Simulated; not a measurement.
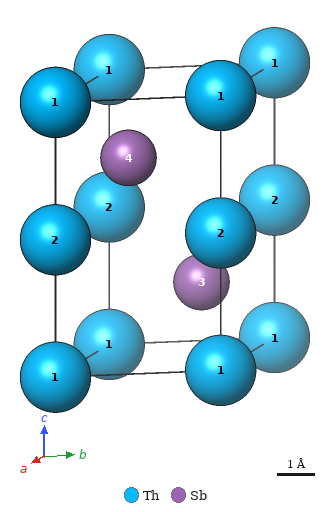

This is the input geometry for a relaxation of crystalline ThSb (built on the NiAs type) (coarse preliminary run). A spheres-only model of the cell of the calculation, seen slightly off an axis.

Case: volume 34.450 Å^3/atom.

Method: DFT PBEsol, scalar-relativistic, plane waves, PAW.

The input:
```yaml
crystal:
  lattice:
    - [4.5708483717, 0.0, 0.0]
    - [-2.2854241859, 3.9584708067, 0.0]
    - [0.0, 0.0, 7.6159755412]
  atoms:
    - { symbol: Th, position: [0.0, 0.0, 0.0] }
    - { symbol: Th, position: [0.0, 0.0, 0.5] }
    - { symbol: Sb, position: [0.3333333333, 0.6666666667, 0.25] }
    - { symbol: Sb, position: [0.6666666667, 0.3333333333, 0.75] }
basis:
  ecutwfc: 420
  ecutrho_ratio: 4
kpoints:
  mp_grid: { grid: [4, 4, 4] }
hamiltonian:
  xc: pbesol
scf:
  occupations: { method: gaussian, width: 0.05 }
output:
  forces: true
  stress: true
  eigenvalues: true
relax:
  f_tol: 0.04
  max_steps: 40
  cell: { stress_tol: 0.4, fix: [volume] }
```

Where does the relaxation end?

The atoms keep their places relative to the cell (all moves are under 0.005 Å). The drawn cell changes at constant volume: a = b 4.571 → 4.547 Å (−0.5 %), c 7.616 → 7.695 Å (+1.0 %). The space group stays P6_3/mmc (No. 194). Over 1 accepted move (2 points after the start) the energy falls by 1.0 meV per atom. All forces vanish by symmetry, so only the cell relaxes. Pressure: −4.40 GPa at the start and −4.56 GPa at the end. The SCF was repeated once at an unchanged geometry on a basis and grid sized afresh for the cell, which shifted the energy by less than 0.05 meV per atom at most. The run took about 19 core-seconds on a shared host.

History of the run:

```
step  E − E(0), meV/atom  pressure, GPa                      note
   0                0.00          -4.40                          
   1               -0.99          -4.56                          
   2               -1.00          -4.56  same geometry, new basis
```

The structure at the end:

```
Th Sb
1.0
     4.54721    0.00000    0.00000
    -2.27361    3.93800    0.00000
     0.00000    0.00000    7.69536
Th Sb
2 2
Direct
  0.00000 0.00000 0.00000
  0.00000 0.00000 0.50000
  0.33333 0.66667 0.25000
  0.66667 0.33333 0.75000
```

After the run, drawn alike:

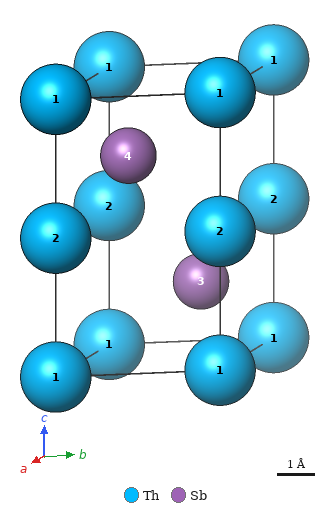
